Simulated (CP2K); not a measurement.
**C3H5B (SMILES BC1C=C1): a chain of runs**

We compute a geometry optimisation (GFN1-xTB), then the harmonic vibrations of C3H5B. 

Program for the calculation: CP2K 2026.2.

6 further runs of the same task are left out: 2 that didn't finish, 4 set aside as unsound or not needed.

## 1. The structure to begin with

The species is C3H5B (9 atoms), meant as a singlet with charge 0. SMILES: `BC1C=C1`. The coordinates come from a GFN2-xTB relaxation. The run starts from this shape.

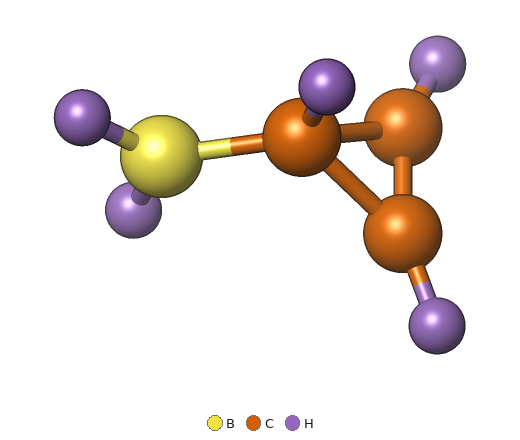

Viewed from a chosen angle; boron yellow, carbon orange, hydrogen purple.

## 2. A geometry optimisation at GFN1-xTB (run 1)

molecule.xyz

```xyz
9

B     -0.530390     1.176660    -0.655140
C      0.470150     0.114350    -0.195300
C      0.017640    -1.327330     0.094460
C      0.272870    -0.627910     1.139530
H     -0.181530     2.065830    -1.331080
H     -1.651510     1.095770    -0.326530
H      1.513280     0.198290    -0.507530
H     -0.273060    -2.217230    -0.403650
H      0.362540    -0.478440     2.185240
```

run.inp

```
&global
  project_name run
  run_type GEO_OPT
  print_level LOW
&end global
&force_eval
  method QS
  &dft
    &qs
      method XTB
      eps_default 1.0E-10
      &xtb
        gfn_type 1
        check_atomic_charges F
      &end xtb
    &end qs
    &poisson
      periodic NONE
      poisson_solver ANALYTIC
    &end poisson
    &scf
      scf_guess ATOMIC
      eps_scf 1.0E-07
      max_scf 80
      &diagonalization
        algorithm STANDARD
      &end diagonalization
      &mixing
        method BROYDEN_MIXING
        alpha 0.4
        nbuffer 8
      &end mixing
    &end scf
    &print
      &moments
        periodic F
        reference COM
        max_moment 1
      &end moments
      &mulliken OFF
      &end mulliken
      &hirshfeld OFF
      &end hirshfeld
    &end print
  &end dft
  &subsys
    &cell
      abc 19.2 20.3 19.5
      periodic NONE
    &end cell
    &topology
      coord_file_name molecule.xyz
      coord_file_format XYZ
      &center_coordinates
      &end center_coordinates
    &end topology
  &end subsys
&end force_eval
&motion
  &geo_opt
    optimizer BFGS
    max_iter 100
    max_force 1.0E-04
    rms_force 6.7E-05
  &end geo_opt
  &print
    &trajectory
      &each
        geo_opt 1
      &end each
    &end trajectory
    &forces ON
      &each
        geo_opt 1
      &end each
    &end forces
    &restart OFF
    &end restart
    &restart_history OFF
    &end restart_history
  &end print
&end motion
```

On the command line:

```bash
$ OMP_NUM_THREADS=1 cp2k.psmp -i run.inp > run.out 2>&1
```

The program printed:

```text
CP2K| version string:                                       CP2K version 2026.2
[...]
 GLOBAL| Method name                                                        CP2K
[...]
 GLOBAL| Run type                                                        GEO_OPT
[...]
                             - Atoms:                                          9
[...]
                             - Spherical basis functions:                     26
[...]
 Number of electrons:                                                         20
[...]
     1 NoMix/Diag. 0.40E+00    0.0     0.08407491       -10.2969906680 -1.03E+01
[...]
  *** SCF run converged in    37 steps ***
[...]
 ENERGY| Total FORCE_EVAL ( QS ) energy [hartree]            -10.300228385207989
[...]
 OPT| Step number                                                              0
[...]
 OPT| Total energy [hartree]                                      -10.3002283852
[...]
 OPT| Step number                                                              6
[...]
 OPT| Total energy [hartree]                                      -10.3006475868
[...]
 OPT| Step number                                                              7
[...]
 OPT| Total energy [hartree]                                      -10.3006479212
[...]
 ***                    GEOMETRY OPTIMIZATION COMPLETED                      ***
[...]
    20 Broy./Diag. 0.40E+00    0.0     0.00000009       -10.3006479147  7.90E-10
  *** SCF run converged in    20 steps ***
[...]
 TB_DIPOLE| Moment [Debye]          0.28974196      -1.11692155       0.67544445
 TB_DIPOLE| Derivative [a.u.]       0.00000000       0.00000000       0.00000000
 ENERGY| Total FORCE_EVAL ( QS ) energy [hartree]            -10.300647914722386
[...]
```

It took 1.1 s on 1 thread of Intel Xeon 6975P-C (Granite Rapids), shared host; peak memory 0.19 GiB.

The path in brief:

| step | energy from the first frame kept (eV) | largest force (eV/Å) |
| --- | --- | --- |
| 1 | 0.0000 | 0.2001 |
| 2 | -0.0014 | 0.0214 |
| 3 | -0.0015 | 0.0131 |
| 4 | -0.0015 | 0.0103 |
| 5 | -0.0015 | 0.0090 |
| 6 | -0.0016 | 0.0059 |
| 7 | -0.0016 | 0.0058 |
| 8 | -0.0016 | 0.0058 |

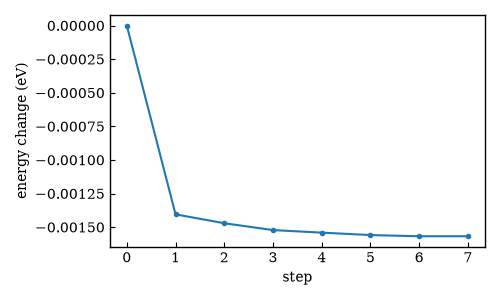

Energy along the run.

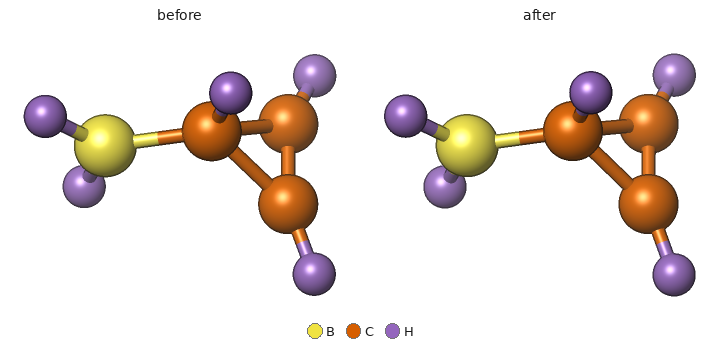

Before and after, at one scale.

After the run. Bond lengths: B1–C2 1.523 Å, C2–C3 1.534 Å, C2–C4 1.534 Å, C3–C4 1.286 Å, B1–H5 1.187 Å, B1–H6 1.187 Å, C2–H7 1.092 Å, C3–H8 1.067 Å, C4–H9 1.067 Å. Some angles: B1–C2–C3 120.2°, B1–C2–C4 120.1°, C3–C2–C4 49.6°, C2–C3–C4 65.2°, C2–C4–C3 65.2°, B1–C2–H7 118.5°, C3–C2–H7 115.1°, C4–C2–H7 115.1°, C2–B1–H5 120.7°, C2–B1–H6 120.4°.

## 3. The harmonic vibrations at GFN1-xTB (run 2)

molecule.xyz

```xyz
9

B      9.146572    11.387256     8.674996
C     10.148393    10.334527     9.130767
C      9.685336     8.900451     9.415521
C      9.942918     9.601355    10.462101
H      9.489864    12.292500     7.988640
H      8.007940    11.314285     9.003117
H     11.188186    10.430765     8.810278
H      9.385973     8.011762     8.906927
H     10.026838     9.758397    11.513929
```

molecule.inp

```
&GLOBAL
  PROJECT_NAME molecule
  RUN_TYPE VIBRATIONAL_ANALYSIS
  PRINT_LEVEL LOW
&END GLOBAL
&FORCE_EVAL
  METHOD QS
  &DFT
    ! Quickstep
    &QS
      METHOD XTB
      EPS_DEFAULT 1.0E-10
      &XTB
        GFN_TYPE 1
        CHECK_ATOMIC_CHARGES F
      &END XTB
    &END QS
    &POISSON
      PERIODIC NONE
      POISSON_SOLVER ANALYTIC
    &END POISSON
    ! SCF settings
    &SCF
      SCF_GUESS ATOMIC
      EPS_SCF 1.0E-08
      MAX_SCF 80
      &DIAGONALIZATION
        ALGORITHM STANDARD
      &END DIAGONALIZATION
      &MIXING
        METHOD BROYDEN_MIXING
        ALPHA 0.4
        NBUFFER 8
      &END MIXING
    &END SCF
    &PRINT
      &MOMENTS
        PERIODIC F
        REFERENCE COM
        MAX_MOMENT 1
      &END MOMENTS
      &MULLIKEN OFF
      &END MULLIKEN
      &HIRSHFELD OFF
      &END HIRSHFELD
    &END PRINT
  &END DFT
  &SUBSYS
    ! vacuum box
    &CELL
      ABC 19.2 20.3 19.5
      PERIODIC NONE
    &END CELL
    &TOPOLOGY
      COORD_FILE_NAME molecule.xyz
      COORD_FILE_FORMAT XYZ
      &CENTER_COORDINATES
      &END CENTER_COORDINATES
    &END TOPOLOGY
  &END SUBSYS
&END FORCE_EVAL
&VIBRATIONAL_ANALYSIS
  DX 0.02
  INTENSITIES T
  NPROC_REP 1
  ! extra output
  &PRINT
    &PROGRAM_RUN_INFO ON
    &END PROGRAM_RUN_INFO
  &END PRINT
&END VIBRATIONAL_ANALYSIS
```

On the command line:

```bash
$ OMP_NUM_THREADS=1 cp2k.psmp -i molecule.inp -o molecule.out
```

The program printed:

```text
CP2K| version string:                                       CP2K version 2026.2
[...]
 GLOBAL| Method name                                                        CP2K
[...]
 GLOBAL| Run type                                           VIBRATIONAL_ANALYSIS
[...]
                             - Atoms:                                          9
[...]
                             - Spherical basis functions:                     26
[...]
  Dipole moment [Debye]
    X=   -0.00053961 Y=    0.00279811 Z=   -0.00216811     Total=     0.00358068
 VIB|
[...]
 VIB|Frequency (cm^-1)  2.1194593556E+02    3.0445382307E+02    3.5135798768E+02
 VIB|IR int (KM/Mole)   1.1745437166E-02    6.1429717534E-01    5.5343739021E-01
[...]
 VIB|Frequency (cm^-1)  1.8007776662E+03    2.5370645366E+03    2.5703204800E+03
 VIB|IR int (KM/Mole)   1.2804666758E+01    1.1297551927E+02    1.1666194831E+02
[...]
 VIB|Frequency (cm^-1)  3.0173299698E+03    3.2382294009E+03    3.2722607221E+03
 VIB|IR int (KM/Mole)   3.5089390923E+01    3.5320588824E-02    4.4836249899E-01
[...]
```

It took 2.8 s on 1 thread of Intel Xeon 6975P-C (Granite Rapids), shared host; peak memory 0.21 GiB.

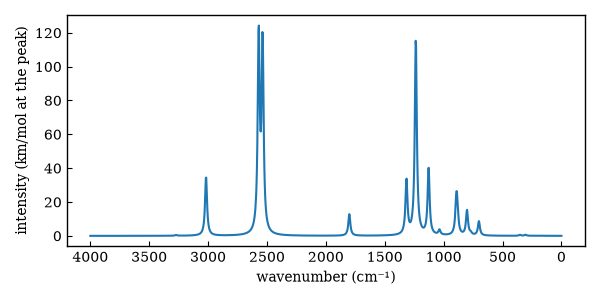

Harmonic infrared spectrum, unscaled, lines broadened by 10 cm⁻¹.

## 4. What came out

```
                                                  quantity         value
                  run 1, GFN1-xTB: total energy at the end  -10.30065 Eh
run 1, GFN1-xTB: dipole moment (from atomic charges alone)        1.34 D
                        run 1, GFN1-xTB: dispersion energy  -6.08 kJ/mol
               run 2, GFN1-xTB: lowest harmonic wavenumber      212 cm⁻¹
              run 2, GFN1-xTB: highest harmonic wavenumber     3272 cm⁻¹
                        run 2, GFN1-xTB: zero-point energy  171.2 kJ/mol
```

In words: The dipole (run 1, GFN1-xTB) comes from point charges on the atoms alone, without atomic dipoles, so it is partial. The optimisation (run 1, GFN1-xTB) took 7 steps and changed the energy by -0.011 eV. All 21 modes (run 2, GFN1-xTB) are real, so the shape is a minimum at this level.
